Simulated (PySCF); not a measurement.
## Electronic structure of C7H7N (SMILES C=Cc1ccccn1) in real space

```csv
atom,x (Å),y (Å),z (Å)
C,2.8533,0.0951,0.4342
C,1.8246,-0.6885,0.0952
C,0.4304,-0.2261,0.0296
C,-0.5916,-1.1167,-0.3327
C,-1.9037,-0.6579,-0.3871
C,-2.1597,0.6748,-0.0796
C,-1.0761,1.4853,0.2697
N,0.1751,1.0559,0.3239
H,2.6812,1.1457,0.6828
H,3.8743,-0.2909,0.4706
H,1.9919,-1.7416,-0.1541
H,-0.3502,-2.1561,-0.5668
H,-2.7161,-1.3336,-0.6664
H,-3.1716,1.0839,-0.1077
H,-1.2397,2.5410,0.5183
```

Geometry: PBE0-D3(BJ)/def2-SVP.

All numbers below come from PySCF 2.14.0, CAM-B3LYP/def2-SVPD, SCF density, gas phase.

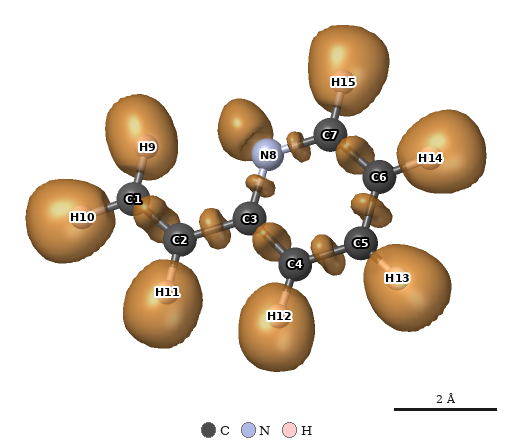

Figure 1. Isosurface of the ELF at 0.85 (orange), seen at a tilt. Core shells and regions of very low density are left out.

### What do the ELF domains correspond to?

At this value the surface marks out six regions between bonded C–C atoms (shared pairs), two regions between bonded C–N atoms (shared pairs), seven regions around hydrogen nuclei and one lobe on N, pointing away from the bonds (lone pairs). Profiles from the grid: C–N (1.32 Å): the ELF peaks at about 0.90 between the atoms; a covalent bond. C–C (1.34 Å): the ELF peaks at about 0.95 between the atoms: a multiple bond.

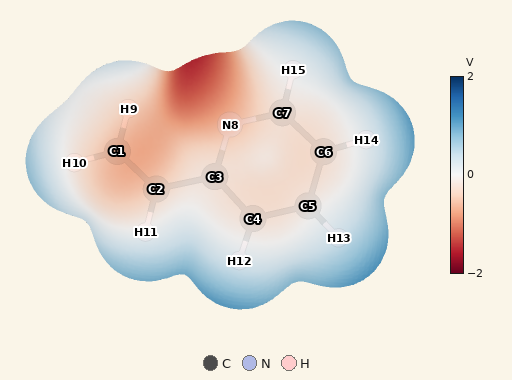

Figure 2. The molecular electrostatic potential painted on the density surface at 0.002 e/bohr³, seen across its widest extent; the colour scale runs from red (negative) to blue (positive).

### Which sites attract a positive test charge, and which a negative one?

A positive charge is drawn to the negative regions and a negative charge to the positive ones. The most negative region (about −1.5 V) lies over N8, the most positive (about +1.1 V) over H12 and H13. N8 is a likely acceptor of a hydrogen bond.

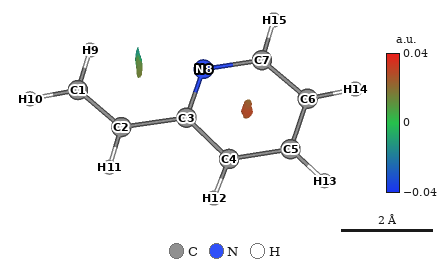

Figure 3. Non-covalent interaction (NCI) plot: the surface where the reduced density gradient is 0.4, for densities under 0.05 a.u., coloured by sign(λ₂)ρ; seen at a tilt.

### What holds or crowds the atoms apart from the covalent bonds?

Between H9 and C1 on one side and N8 and C3 on the other: a weak contact, attractive (blue-green) on one side and crowded (olive to red) on the other; inside the ring or cage of C3, C4, C5, C6, C7 and N8: steric crowding (red).

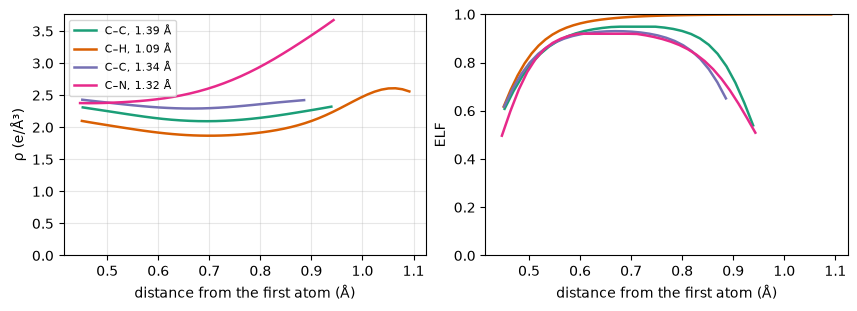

Figure 4. Electron density and ELF along straight lines between neighbouring atoms. The curves leave out the atomic cores.

### What kind of bonding do the profiles show?

C–C (1.39 Å): ρ is about 2.1 e/Å³ halfway; the ELF peaks at about 0.95 between the atoms; a covalent bond.
C–H (1.09 Å): ρ is about 2 e/Å³ halfway; the ELF climbs to about 1 towards the hydrogen, as it does in any bond to H (a covalent bond by its length).
C–C (1.34 Å): ρ at the midpoint is about 2.3 e/Å³; the ELF peaks at about 0.95 between the atoms: a short, multiple covalent bond.
C–N (1.32 Å): ρ is about 2.5 e/Å³ halfway; the ELF peaks at about 0.90 between the atoms: localised, covalent bonding.

The TDDFT CAM-B3LYP/def2-SVPD run behind this (15 atoms in its input) took 2.3 min of wall time on one thread (processor not recorded).
